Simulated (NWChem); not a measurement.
AlH: geometry relaxation (part 1 of 2)

- system: AlH
- method: B97/6-311+G**, RKS (NWChem 7.3.0)

The atoms were displaced at random from an optimised geometry.

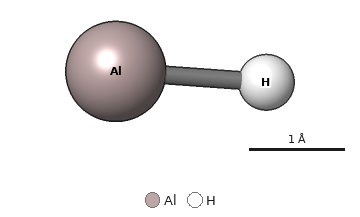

**Figure 1.** The input geometry (ball-and-stick view, seen at a tilt). Sticks mark near contacts. Bond lengths as drawn: Al–H 1.62 Å.

Key numbers:

- outcome: converged
- total energy: −242.944708 hartree
- largest force: 0.000 eV/Å
- hardware: 1 thread of Intel Xeon (Granite Rapids), 16 GiB of memory available, shared host
- wall time: 3.3 s
- peak memory: 0.091 GiB

Notes:

Settings chosen away from the usual ones: guess set to hcore.

The input:
```
start alh
title "AlH"
memory stack 880 mb heap 220 mb global 1100 mb

geometry noautosym
   Al     0.067748     0.012688     0.025616
   H     -0.041780    -0.017445     1.639849
end

basis "ao basis" spherical bse
   * library 6-311+G**
end

dft
   xc becke97
   grid coarse
   vectors input hcore
   print low
end

driver
   maxiter 60
end

task dft optimize
```

Launched with:
```bash
nwchem alh.nw > alh.out
```

Output:
```
Northwest Computational Chemistry Package (NWChem) 7.3.0
             --------------------------------------------------------

           Job information
           ---------------

    nwchem branch   = 7.3.0
    use scalapack   = T
    input           = alh.nw
    prefix          = alh.
    data base       = ./alh.db
    status          = startup
    nproc           =        1

           Memory information
           ------------------

    heap     =     28835840 doubles =      220.0 Mbytes
    stack    =    115343357 doubles =      880.0 Mbytes
    global   =    144179200 doubles =     1100.0 Mbytes (distinct from heap & stack)
    total    =    288358397 doubles =     2200.0 Mbytes
    verify   = yes
    hardfail = no

           Directory information
           ---------------------

  0 permanent = .
  0 scratch   = .

                                NWChem Input Module
                                -------------------

                                        AlH
                                        ---

 Scaling coordinates for geometry "geometry" by  1.889725989
 (inverse scale =  0.529177249)

          ------
          auto-z
          ------
  no constraints, skipping    0.0000000000000000
  no constraints, skipping    0.0000000000000000

                             Geometry "geometry" -> ""
                             -------------------------

 Output coordinates in angstroms (scale by  1.889725989 to convert to a.u.)

  No.       Tag          Charge          X              Y              Z
 ---- ---------------- ---------- -------------- -------------- --------------
    1 Al                  13.0000     0.00782343     0.00215236    -0.11530236
    2 H                    1.0000    -0.10170457    -0.02798064     1.49893064

      Atomic Mass
      -----------

      Al                26.981540
      H                  1.007825

 Effective nuclear repulsion energy (a.u.)       4.2511416527

            Nuclear Dipole moment (a.u.)
            ----------------------------
        X                 Y               Z
 ---------------- ---------------- ----------------
     0.0000000000     0.0000000000     0.0000000000

                                Z-matrix (autoz)
                                --------

 Units are Angstrom for bonds and degrees for angles

      Type          Name      I     J     K     L     M      Value
      ----------- --------  ----- ----- ----- ----- ----- ----------
    1 Stretch                  1     2                       1.61823

            XYZ format geometry
            -------------------
     2
 geometry
 Al                    0.00782343     0.00215236    -0.11530236
 H                    -0.10170457    -0.02798064     1.49893064

 ==============================================================================
                                internuclear distances
 ------------------------------------------------------------------------------
       center one      |      center two      | atomic units |  angstroms
 ------------------------------------------------------------------------------
    2 H                |   1 Al               |     3.05800  |     1.61823
 ------------------------------------------------------------------------------
                         number of included internuclear distances:          1
 ==============================================================================

 Summary of "ao basis" -> "" (spherical)
 ------------------------------------------------------------------------------
       Tag                 Description            Shells   Functions and Types
 ---------------- ------------------------------  ------  ---------------------
 *                         6-311+G**                  on all atoms

                           NWChem Geometry Optimization
                           ----------------------------

                                        AlH

  no constraints, skipping    0.0000000000000000
 maximum gradient threshold         (gmax) =   0.000450
 rms gradient threshold             (grms) =   0.000300
 maximum cartesian step threshold   (xmax) =   0.001800
 rms cartesian step threshold       (xrms) =   0.001200
 fixed trust radius                (trust) =   0.300000
 maximum step size to saddle      (sadstp) =   0.100000
 energy precision                  (eprec) =   5.0D-06
 maximum number of steps          (nptopt) =   60
 initial hessian option           (inhess) =    0
 line search option               (linopt) =    1
 hessian update option            (modupd) =    1
 saddle point option              (modsad) =    0
 initial eigen-mode to follow     (moddir) =    0
 initial variable to follow       (vardir) =    0
 follow first negative mode     (firstneg) =    T
 apply conjugacy                    (opcg) =    F
 source of zmatrix                         =   autoz

          -------------------
          Energy Minimization
          -------------------

 Names of Z-matrix variables
    1

 Variables with the same non-blank name are constrained to be equal

 Using diagonal initial Hessian
 Scaling for Hessian diagonals: bonds = 1.00  angles = 0.25  torsions = 0.10

          --------
          Step   0
          --------

                         Geometry "geometry" -> "geometry"
                         ---------------------------------

 Output coordinates in angstroms (scale by  1.889725989 to convert to a.u.)

  No.       Tag          Charge          X              Y              Z
 ---- ---------------- ---------- -------------- -------------- --------------
    1 Al                  13.0000     0.00782343     0.00215236    -0.11530236
    2 H                    1.0000    -0.10170457    -0.02798064     1.49893064

      Atomic Mass
      -----------

      Al                26.981540
      H                  1.007825

 Effective nuclear repulsion energy (a.u.)       4.2511416527

            Nuclear Dipole moment (a.u.)
            ----------------------------
        X                 Y               Z
 ---------------- ---------------- ----------------
     0.0000000000     0.0000000000     0.0000000000

                                 NWChem DFT Module
                                 -----------------

                                        AlH

                      Basis "ao basis" -> "ao basis" (spherical)
                      -----
  [basis functions not shown]

 Summary of "ao basis" -> "ao basis" (spherical)
 ------------------------------------------------------------------------------
       Tag                 Description            Shells   Functions and Types
 ---------------- ------------------------------  ------  ---------------------
 Al                        6-311+G**                14       30   7s6p1d
 H                         6-311+G**                 4        6   3s1p

  Caching 1-el integrals
   Time after variat. SCF:      0.0
   Time prior to 1st pass:      0.0

           Memory utilization after 1st SCF pass:
           Heap Space remaining (MW):        0.00                  18
          Stack Space remaining (MW):      115.34           115343052

   convergence    iter        energy       DeltaE   RMS-Dens  Diis-err    time
 ---------------- ----- ----------------- --------- --------- ---------  ------
 d= 0,ls=0.0,diis     1   -209.2110117811 -2.13D+02  2.52D+00  9.87D+02     0.1
 d= 0,ls=0.0,diis     2   -192.6015262869  1.66D+01  2.47D+00  2.16D+02     0.2
 d= 0,ls=0.0,diis     3   -235.0664632769 -4.25D+01  1.79D-01  2.25D+02     0.3
 d= 0,ls=0.0,diis     4   -240.9792095495 -5.91D+00  1.34D-01  4.62D+01     0.4
 d= 0,ls=0.0,diis     5   -242.8087961286 -1.83D+00  4.66D-02  2.57D+00     0.5
 d= 0,ls=0.0,diis     6   -242.9338339148 -1.25D-01  1.22D-02  4.15D-02     0.6
  Resetting Diis
 d= 0,ls=0.0,diis     7   -242.9432499237 -9.42D-03  3.39D-03  4.89D-03     0.7
 d= 0,ls=0.0,diis     8   -242.9442398244 -9.90D-04  2.49D-04  3.96D-05     0.7
 d= 0,ls=0.0,diis     9   -242.9442426766 -2.85D-06  5.71D-05  1.50D-05     0.8
 d= 0,ls=0.0,diis    10   -242.9442432949 -6.18D-07  1.16D-05  2.68D-08     0.9
 d= 0,ls=0.0,diis    11   -242.9442433010 -6.08D-09  2.20D-06  5.27D-10     0.9

         Total DFT energy =     -242.944243301003
      One electron energy =     -345.970852208225
           Coulomb energy =      117.707165780608
    Exchange-Corr. energy =      -18.931698526061
 Nuclear repulsion energy =        4.251141652675

 Numeric. integr. density =       14.000010320403

     Total iterative time =      0.9s

                         DFT ENERGY GRADIENTS

    atom               coordinates                        gradient
                 x          y          z           x          y          z
   1 Al      0.014784   0.004067  -0.217890   -0.000693  -0.000191   0.010211
   2 H      -0.192194  -0.052876   2.832568    0.000693   0.000191  -0.010211

  no constraints, skipping    0.0000000000000000

@ ---- ---------------- -------- -------- -------- -------- -------- --------
@    0    -242.94424330  0.0D+00  0.01024  0.01024  0.00000  0.00000      1.1

                                Z-matrix (autoz)
                                --------

 Units are Angstrom for bonds and degrees for angles

      Type          Name      I     J     K     L     M      Value     Gradient
      ----------- --------  ----- ----- ----- ----- ----- ---------- ----------
    1 Stretch                  1     2                       1.61823   -0.01024

  no constraints, skipping    0.0000000000000000
  no constraints, skipping    0.0000000000000000
  no constraints, skipping    0.0000000000000000

                                 NWChem DFT Module
                                 -----------------

                                        AlH

  Caching 1-el integrals
   Time after variat. SCF:      1.1
   Time prior to 1st pass:      1.1

           Memory utilization after 1st SCF pass:
           Heap Space remaining (MW):        0.00                  18
          Stack Space remaining (MW):      115.34           115343052

   convergence    iter        energy       DeltaE   RMS-Dens  Diis-err    time
 ---------------- ----- ----------------- --------- --------- ---------  ------
 d= 0,ls=0.0,diis     1   -242.9444910559 -2.47D+02  3.54D-04  7.49D-05     1.1
 d= 0,ls=0.0,diis     2   -242.9445032896 -1.22D-05  9.12D-05  3.33D-06     1.2
 d= 0,ls=0.0,diis     3   -242.9445039334 -6.44D-07  4.03D-05  4.81D-07     1.3
 d= 0,ls=0.0,diis     4   -242.9445040483 -1.15D-07  3.41D-06  5.54D-09     1.3

         Total DFT energy =     -242.944504048266
      One electron energy =     -345.877174020677
           Coulomb energy =      117.654873265356
    Exchange-Corr. energy =      -18.928698713349
 Nuclear repulsion energy =        4.206495420405

 Numeric. integr. density =       13.999977155706

     Total iterative time =      0.2s

 Line search:
     step= 1.00 grad=-3.3D-04 hess= 7.1D-05 energy=   -242.944504 mode=downhill
 new step= 2.32                   predicted energy=   -242.944629
  no constraints, skipping    0.0000000000000000
  no constraints, skipping    0.0000000000000000
  no constraints, skipping    0.0000000000000000

          --------
          Step   1
          --------

                         Geometry "geometry" -> "geometry"
                         ---------------------------------

 Output coordinates in angstroms (scale by  1.889725989 to convert to a.u.)

  No.       Tag          Charge          X              Y              Z
 ---- ---------------- ---------- -------------- -------------- --------------
    1 Al                  13.0000     0.00917429     0.00252400    -0.13521143
    2 H                    1.0000    -0.10305543    -0.02835229     1.51883971

      Atomic Mass
      -----------

      Al                26.981540
      H                  1.007825

 Effective nuclear repulsion energy (a.u.)       4.1488034843
```
